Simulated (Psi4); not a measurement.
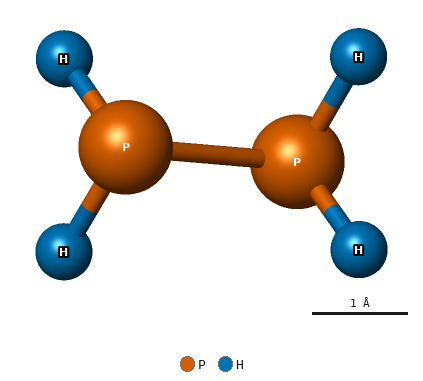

The input geometry (ball-and-stick view, seen on its broad side). Bond lengths as drawn: H–P 1.42 Å and P–P 2.23 Å.

Run report: P₂H₄, property calculation

P₂H₄, SMILES PP, computed with M06-L/6-31G*, RKS (Psi4 1.11).

The geometry comes from this level: PBE0-D4/def2-TZVP.

### Input (job.py)
```python
import psi4

psi4.set_memory('1600 MB')
psi4.set_num_threads(1)
psi4.set_output_file('run.log', False)

m = psi4.geometry("""
0 1
P      0.365100    -1.048800    -0.082300
P     -0.365200     1.049100     0.078100
H     -0.497000    -1.521600     0.945000
H     -0.572100    -1.392900    -1.094900
H      0.502800     1.524600    -0.942900
H      0.566400     1.389600     1.097000
units angstrom
symmetry c1
""")

psi4.set_options(dict(basis='6-31G*', puream=True, scf_type='pk', dft_radial_points=99, dft_spherical_points=590))

e, wfn = psi4.energy('m06-l', return_wfn=True)
psi4.oeprop(wfn, 'DIPOLE', 'QUADRUPOLE', 'MULLIKEN_CHARGES', 'LOWDIN_CHARGES', title='M06-L')
print('E =', round(e, 9))
for k, v in sorted(psi4.core.scalar_variables().items()):
    print(f'{k:45s} {v:18.10f}')
```

Hardware: 1 thread of Intel Xeon (Sapphire Rapids), 16 GiB of memory available, shared host.

Run as:
```bash
python job.py
```

### Output
```
h
    h
    h

    -----------------------------------------------------------------------

    Memory:     1.5 GiB
    Threads:    1
                ecpint, einsums, f̶o̶r̶t̶e̶, gauxc, gcp, g̶d̶m̶a̶, geometric, g̶p̶u̶_̶d̶f̶c̶c̶,
                i̶n̶t̶e̶g̶r̶a̶t̶o̶r̶x̶x̶, i̶p̶i̶, libefp, m̶d̶i̶, m̶p̶2̶d̶, m̶r̶c̶c̶, ooo,
                o̶p̶e̶n̶f̶e̶r̶m̶i̶o̶n̶p̶s̶i̶4̶, pcmsolver, p̶s̶i̶4̶f̶o̶c̶k̶c̶i̶, p̶s̶i̶x̶a̶s̶,
                p̶y̶e̶i̶n̶s̶u̶m̶s̶, r̶e̶s̶p̶, s̶i̶m̶i̶n̶t̶, s̶n̶s̶m̶p̶2̶,
                v̶2̶r̶d̶m̶_̶c̶a̶s̶s̶c̶f̶

   => Loading Basis Set <=

    Name: 6-31G*
    Role: ORBITAL
    Keyword: BASIS

         ---------------------------------------------------------
                                   SCF
                              RKS Reference
                        1 Threads,   1525 MiB Core
         ---------------------------------------------------------

  ==> Geometry <==

    Molecular point group: c1
    Full point group: C1

    Geometry (in Angstrom), charge = 0, multiplicity = 1:

       Center              X                  Y                   Z               Mass
    ------------   -----------------  -----------------  -----------------  -----------------
         P            0.365145417507    -1.048936252521    -0.080392464712    30.973761998420
         P           -0.365154582493     1.048963747479     0.080007535288    30.973761998420
         H           -0.496954582493    -1.521736252521     0.946907535288     1.007825032230
         H           -0.572054582493    -1.393036252521    -1.092992464712     1.007825032230
         H            0.502845417507     1.524463747479    -0.940992464712     1.007825032230
         H            0.566445417507     1.389463747479     1.098907535288     1.007825032230

  Running in c1 symmetry.

  Rotational constants: A =      2.15258  B =      0.19476  C =      0.19342 [cm^-1]
  Rotational constants: A =  64532.86850  B =   5838.88252  C =   5798.62070 [MHz]
  Nuclear repulsion =   88.619053933149516

  Charge       = 0
  Multiplicity = 1
  Electrons    = 34
  Nalpha       = 17
  Nbeta        = 17

  ==> Algorithm <==

  SCF Algorithm Type is PK.
  DIIS enabled.
  MOM disabled.
  Fractional occupation disabled.
  Guess Type is SAD.
  Energy threshold   = 1.00e-06
  Density threshold  = 1.00e-06
  Integral threshold = 1.00e-12

  ==> Primary Basis <==

  Basis Set: 6-31G*
    Blend: 6-31G*
    Number of shells: 24
    Number of basis functions: 44
    Number of Cartesian functions: 46
    Spherical Harmonics?: true
    Max angular momentum: 2

  ==> DFT Potential <==

   => LibXC <=

    Version 7.1.2

   => Composite Functional: M06-L <=

    M06-L Meta-GGA XC Functional

    Deriv               =              1
    GGA                 =           TRUE
    Meta                =           TRUE

    Exchange Hybrid     =          FALSE
    MP2 Hybrid          =          FALSE

   => Exchange Functionals <=

    1.0000   XC_MGGA_X_M06_L

   => Correlation Functionals <=

    1.0000   XC_MGGA_C_M06_L

   => LibXC Density Thresholds  <==

    XC_MGGA_C_M06_L:  1.00E-12
    XC_MGGA_X_M06_L:  1.00E-15

   => Molecular Quadrature <=

    Radial Scheme          =       TREUTLER
    Pruning Scheme         =           NONE
    Nuclear Scheme         =       TREUTLER

    Blocking Scheme        =         OCTREE
    BS radius alpha        =              1
    Pruning alpha          =              1
    Radial Points          =             99
    Spherical Points       =            590
    Total Points           =         333062
    Total Blocks           =           2419
    Max Points             =            256
    Max Functions          =             43
    Weights Tolerance      =       1.00E-15

  ==> Integral Setup <==

  Using in-core PK algorithm.
   Calculation information:
      Number of atoms:                   6
      Number of AO shells:              24
      Number of primitives:             70
      Number of atomic orbitals:        46
      Number of basis functions:        44

      Integral cutoff                 1.00e-12
      Number of threads:                 1

  Performing in-core PK
  Using 981090 doubles for integral storage.
  We computed 43757 shell quartets total.
  Whereas there are 45150 unique shell quartets.

  ==> DiskJK: Disk-Based J/K Matrices <==

    J tasked:                  Yes
    K tasked:                   No
    wK tasked:                  No
    Memory [MiB]:              205
    Schwarz Cutoff:          1E-12

  Cached 100.0% of DFT collocation blocks in 0.917 [GiB].

  Minimum eigenvalue in the overlap matrix is 6.1198245482E-03.
  Reciprocal condition number of the overlap matrix is 1.4904573908E-03.
    Using symmetric orthogonalization.

  ==> Pre-Iterations <==

  SCF Guess: Superposition of Atomic Densities via on-the-fly atomic UHF (no occupation information).

   -------------------------
    Irrep   Nso     Nmo
   -------------------------
     A         44      44
   -------------------------
    Total      44      44
   -------------------------

  ==> Iterations <==

                        Total Energy        Delta E     RMS |[F,P]|

   @RKS iter SAD:  -684.74064689917327   -6.84741e+02   0.00000e+00
   @RKS iter   1:  -684.99342431547836   -2.52777e-01   5.91160e-03 DIIS/ADIIS
   @RKS iter   2:  -685.00264035778116   -9.21604e-03   5.57557e-03 DIIS/ADIIS
   @RKS iter   3:  -685.04533924498571   -4.26989e-02   5.44921e-04 DIIS/ADIIS
   @RKS iter   4:  -685.04578674239576   -4.47497e-04   1.22529e-04 DIIS/ADIIS
   @RKS iter   5:  -685.04580803395595   -2.12916e-05   2.12473e-05 DIIS
   @RKS iter   6:  -685.04580869271990   -6.58764e-07   3.67948e-06 DIIS
   @RKS iter   7:  -685.04580871166866   -1.89488e-08   3.25033e-07 DIIS
  Energy and wave function converged.

  ==> Post-Iterations <==

   Electrons on quadrature grid:
      Ntotal   =   33.9999999790 ; deviation = -2.102e-08

    Orbital Energies [Eh]
    ---------------------

    Doubly Occupied:

       1A    -76.751918     2A    -76.751891     3A     -6.514588
       4A     -6.514563     5A     -4.625037     6A     -4.624883
       7A     -4.624880     8A     -4.624797     9A     -4.620300
      10A     -4.620243    11A     -0.655247    12A     -0.558878
      13A     -0.390624    14A     -0.346211    15A     -0.323720
      16A     -0.302069    17A     -0.220219

    Virtual:

      18A     -0.024209    19A      0.006376    20A      0.011145
      21A      0.042473    22A      0.096435    23A      0.252300
      24A      0.287613    25A      0.306868    26A      0.315305
      27A      0.328847    28A      0.351823    29A      0.495166
      30A      0.502160    31A      0.537847    32A      0.621041
      33A      0.625975    34A      0.640875    35A      0.658865
      36A      0.674362    37A      0.696529    38A      0.782033
      39A      0.802188    40A      0.886985    41A      1.009252
      42A      1.140477    43A      1.166823    44A      1.194688

    Final Occupation by Irrep:
              A
    DOCC [    17 ]
    NA   [    17 ]
    NB   [    17 ]

  @RKS Final Energy:  -685.04580871166866

   => Energetics <=

    Nuclear Repulsion Energy =             88.6190539331495160
    One-Electron Energy =               -1122.9296056615012276
    Two-Electron Energy =                 397.2479154222486386
    DFT Exchange-Correlation Energy =     -47.9831724055654973
    Empirical Dispersion Energy =           0.0000000000000000
    VV10 Nonlocal Energy =                  0.0000000000000000
    Total Energy =                       -685.0458087116686556

Computation Completed

Properties will be evaluated at   0.000000,   0.000000,   0.000000 [a0]

Properties computed using the SCF density matrix

 Multipole Moments:

 ------------------------------------------------------------------------------------
     Multipole            Electronic (a.u.)      Nuclear  (a.u.)        Total (a.u.)
 ------------------------------------------------------------------------------------

 L = 1.  Multiply by 2.5417464519 to convert [e a0] to [Debye]
 Dipole X            :         -0.0001727            0.0002725            0.0000998
 Dipole Y            :          0.0007411           -0.0008175           -0.0000764
 Dipole Z            :         -0.0098785            0.0114446            0.0015661
 Magnitude           :                                                    0.0015711

 ------------------------------------------------------------------------------------

	total time  =          7 seconds =       0.12 minutes

Properties will be evaluated at   0.000000,   0.000000,   0.000000 [a0]

Properties computed using the M06-L density matrix

 Multipole Moments:

 ------------------------------------------------------------------------------------
     Multipole            Electronic (a.u.)      Nuclear  (a.u.)        Total (a.u.)
 ------------------------------------------------------------------------------------

 L = 1.  Multiply by 2.5417464519 to convert [e a0] to [Debye]
 Dipole X            :         -0.0001727            0.0002725            0.0000998
 Dipole Y            :          0.0007411           -0.0008175           -0.0000764
 Dipole Z            :         -0.0098785            0.0114446            0.0015661
 Magnitude           :                                                    0.0015711

 L = 2.  Multiply by 1.3450342976 to convert [e a0^2] to [Debye ang]
 Quadrupole XX       :        -42.2632772           18.3836986          -23.8795787
 Quadrupole XY       :         32.2071745          -29.9397047            2.2674698
 Quadrupole XZ       :          2.3229532           -2.0518345            0.2711188
 Quadrupole YY       :       -169.9024200          148.2695887          -21.6328313
 Quadrupole YZ       :         -9.8027453            9.6339884           -0.1687569
 Quadrupole ZZ       :        -35.8668285           15.6315982          -20.2352303
 Traceless XX        :         40.4142313          -42.3779299           -1.9636986
 Traceless YY        :        -87.2249114           87.5079602            0.2830488
 Traceless ZZ        :         46.8106801          -45.1300303            1.6806498

 ------------------------------------------------------------------------------------
  Mulliken Charges: (a.u.)
   Center  Symbol    Alpha    Beta     Spin     Total
       1     P     7.53047  7.53047  0.00000 -0.06095
       2     P     7.53047  7.53047  0.00000 -0.06095
       3     H     0.48477  0.48477  0.00000  0.03046
       4     H     0.48476  0.48476  0.00000  0.03048
       5     H     0.48475  0.48475  0.00000  0.03049
       6     H     0.48477  0.48477  0.00000  0.03046

   Total alpha = 17.00000, Total beta = 17.00000, Total charge = -0.00000

  Lowdin Charges: (a.u.)
   Center  Symbol    Alpha    Beta     Spin     Total
       1     P     7.52837  7.52837  0.00000 -0.05675
       2     P     7.52838  7.52838  0.00000 -0.05675
       3     H     0.48580  0.48580  0.00000  0.02841
       4     H     0.48583  0.48583  0.00000  0.02834
       5     H     0.48583  0.48583  0.00000  0.02834
       6     H     0.48580  0.48580  0.00000  0.02841

  Total alpha = 17.00000, Total beta = 17.00000, Total charge = -0.00000
```

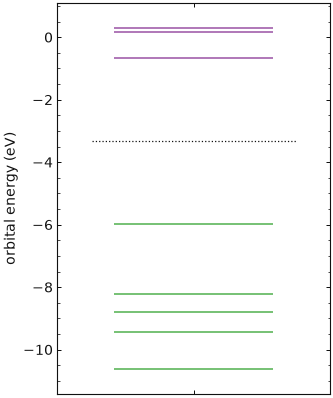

Orbital energies near the frontier; the dotted line parts filled from empty levels, and levels within 0.02 eV of each other stand side by side. Highest filled −5.99 eV, lowest empty −0.66 eV, 5.33 eV apart.

### Summary

```json
{"quantity": "outcome", "value": "converged"}
{"quantity": "total energy", "value": "−685.045809 hartree"}
{"quantity": "basis functions", "value": "44"}
{"quantity": "HOMO", "value": "−5.99 eV"}
{"quantity": "LUMO", "value": "−0.66 eV"}
{"quantity": "dipole moment", "value": "0.00 D"}
{"quantity": "wall time", "value": "8.1 s"}
{"quantity": "peak memory", "value": "1.2 GiB"}
```
